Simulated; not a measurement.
System: NaAu$_{7}$, space group Fm-3m (No. 225), 8 atoms in the cell.

```cif
data_structure
_symmetry_space_group_name_H-M 'P 1'
_symmetry_Int_Tables_number 1
_cell_length_a 5.8970
_cell_length_b 5.8970
_cell_length_c 5.8970
_cell_angle_alpha 60.000
_cell_angle_beta 60.000
_cell_angle_gamma 60.000
_cell_volume 145.00
loop_
_atom_site_label
_atom_site_type_symbol
_atom_site_fract_x
_atom_site_fract_y
_atom_site_fract_z
_atom_site_occupancy
Na1 Na 0.00000 0.00000 0.00000 1
Au1 Au 0.50000 0.50000 0.50000 1
Au2 Au 0.00000 0.50000 0.00000 1
Au3 Au 0.50000 0.00000 0.00000 1
Au4 Au 0.00000 0.50000 0.50000 1
Au5 Au 0.50000 0.00000 0.50000 1
Au6 Au 0.00000 0.00000 0.50000 1
Au7 Au 0.50000 0.50000 0.00000 1
```

Computed with an electronic-structure code: DFT PBE, scalar-relativistic, plane waves, PAW, no spin polarisation, 8×8×8 k mesh, 420 eV cutoff.

What does the calculation give for the electronic structure? The path is Γ–X–U|K–Γ–L–W–X.

A metal: 3 bands cross the Fermi level along this path. The last band that the electron count would fill rises to 0.56 eV above the Fermi level at L, leaving holes there, and the next band dips to 0.35 eV below it at Γ, holding electrons: an overlap of 0.90 eV. At Γ the nearest levels lie 0.35 eV below and 1.59 eV above the Fermi level.

The structure is an invented one, so it need not be a known or stable phase. Spin-orbit coupling is left out, which matters for Au.

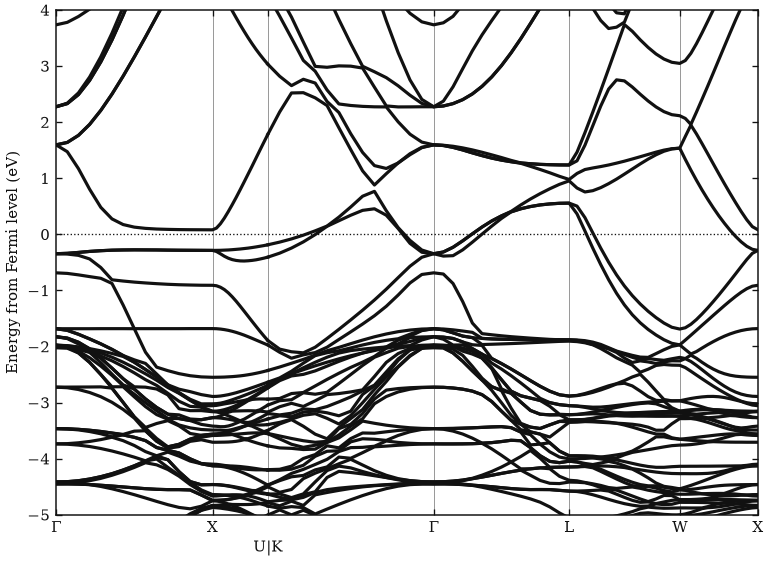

Band structure. Energies are counted from the Fermi level.

Run time: the PBE single point behind this (8 atoms in its input) took 53 s of wall time on 4 threads of Arm Neoverse N1, with a peak memory of 0.98 GiB. The command was `dft run input.yaml --threads 4 --pin off --max-ram 8192MiB --backend cpu --events-out ev --progress --plain --runs-dir out`. The host was shared, and the program was a development build.
